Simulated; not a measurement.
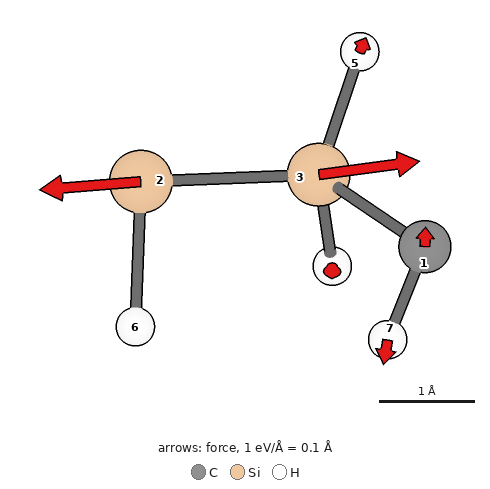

Starting geometry of CH$_{4}$Si$_{2}$ with the computed forces as red arrows. Style: ball-and-stick. Shown at a tilt.

Computed with RKS PBE-D4/def2-SVP.

The input:
```yaml
crystal:
  periodic: [false, false, false]
  atoms:
    - {symbol: C, position_ang: [1.031368, -1.106799, -0.818039]}
    - {symbol: Si, position_ang: [0.042645, 1.353513, 1.062455]}
    - {symbol: Si, position_ang: [-0.044120, 0.425972, -0.579764]}
    - {symbol: H, position_ang: [-1.319719, -0.182516, -0.441956]}
    - {symbol: H, position_ang: [0.025704, 1.307289, -1.690981]}
    - {symbol: H, position_ang: [-0.397792, 0.154918, 1.904036]}
    - {symbol: H, position_ang: [0.591035, -1.644346, -0.017570]}
basis:
  gaussian: {orbitals: def2-SVP}
hamiltonian: {xc: pbe, dispersion: d4}
relax: {f_tol: 0.03, max_steps: 250}
```

Command:
```bash
dft run in.yaml --threads 2 --pin off --events-out ev --progress --plain --max-ram 4352MiB
```

> What follows when this structure is relaxed?

It isn't relaxed: the largest force vector, on Si atoms, is 10.91 eV/Å. The final displacements have little in common with the starting forces (cosine between the two patterns 0.06). Over 17 geometry steps the energy falls by 471.1 kJ/mol. The largest force component goes from 9.7 to 0.023 eV/Å. H4 moves most after the best rigid fit: 1.36 Å. By element the largest moves are H 1.36 Å, Si 1.04 Å, C 0.87 Å. Some distances before and after: C1–Si2 3.251 → 1.821 Å, Si2–H4 2.545 → 1.743 Å, Si2–Si3 1.888 → 2.652 Å, Si3–H4 1.420 → 1.740 Å. New bonds form: C1–Si2 (3.25 → 1.82 Å). Bond angles that change, for instance: C1–Si3–Si2 118.9° → 43.3°, Si2–Si3–H4 99.6° → 40.5°, Si3–C1–H7 94.6° → 133.1°.

Run time: the run behind this (7 atoms in its input) took 15 s (wall time) on 2 threads of Arm Neoverse V2. The host was shared, and the program was a development build.
